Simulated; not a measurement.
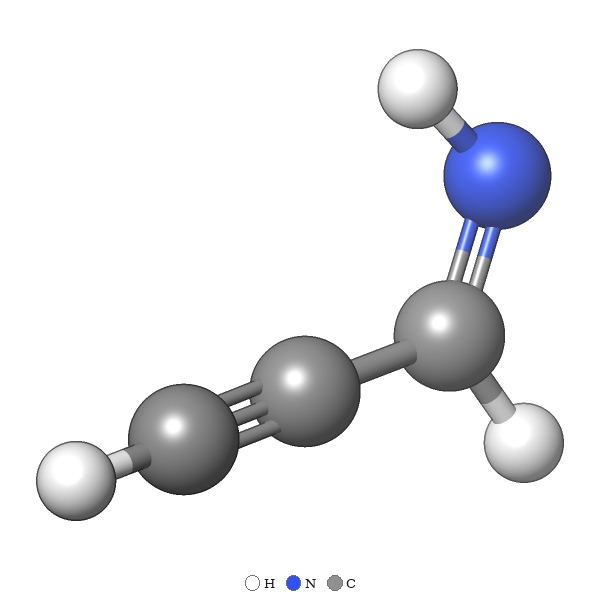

The picture shows the input geometry.

Input:

```yaml
crystal:
  periodic: [false, false, false]
  atoms:
    - {symbol: H, position_ang: [0.059636, -1.922297, 0.267067]}
    - {symbol: N, position_ang: [0.576942, -1.414235, 0.986273]}
    - {symbol: C, position_ang: [0.514796, -0.164093, 0.778380]}
    - {symbol: C, position_ang: [-0.172709, 0.476227, -0.299937]}
    - {symbol: C, position_ang: [-0.747492, 1.023622, -1.202926]}
    - {symbol: H, position_ang: [1.027905, 0.499807, 1.477002]}
    - {symbol: H, position_ang: [-1.259077, 1.500969, -2.005859]}
basis:
  gaussian: {orbitals: def2-SVP}
hamiltonian: {xc: {name: r2SCAN}, dispersion: d3bjatm}
md: {timestep: 0.5 fs, n_steps: 50, ensemble: nvt_nose_hoover, temperature: 300, initial_velocities: maxwell_boltzmann, seed: 254}
```

Command:

```sh
dft run in.yaml --threads 4 --pin off --events-out ev --progress --plain --max-ram 10444MiB
```

Result (its end):

```
mean field -4640.51716172 eV, -170.5358602375 hartree, gradient 2.1e-5 eV, S^2 0.000000; 1 other end points of the search recorded, 0 dependent functions left out
the calculation of the forces begins
reference -4640.51716902 eV, -170.5358605058 hartree; 14, 14 occupied and 57, 57 virtual orbitals, 820 factors
md step    50: t =    25.00 fs  T =   123.6 K  F+E_penalty+E_count = -4640.54738466 eV  E_kin = 0.079882 eV  conserved = -4640.47011030 eV  (29 SCF iters)
Total energy: -4640.54739196 eV, -170.5369711786 hartree
Atom 0 at     0.186228    -1.995941     0.264368 Å, force    -0.114819     0.178097     0.103269 eV/Å
Atom 1 at     0.586734    -1.445156     1.041880 Å, force    -0.128472     2.229649    -0.690832 eV/Å
Atom 2 at     0.489947    -0.154832     0.765200 Å, force     1.105683    -2.030436     1.317235 eV/Å
Atom 3 at    -0.121756     0.443990    -0.373796 Å, force    -0.615271     0.599059    -0.073788 eV/Å
Atom 4 at    -0.784133     1.076787    -1.189455 Å, force     0.083067    -0.059080    -0.238908 eV/Å
Atom 5 at     0.986988     0.533193     1.533626 Å, force    -0.735677    -0.530327    -0.908956 eV/Å
Atom 6 at    -1.355263     1.611179    -1.955893 Å, force     0.405488    -0.386960     0.491980 eV/Å
Dipole moment:    -0.208381     0.273132    -0.356404 e Å
```

The run converged.

A run of the calculation behind this (7 atoms in its input) took 39 s on 4 threads of Arm Neoverse V1. The host was shared, so the time is rough. The program was a development build.
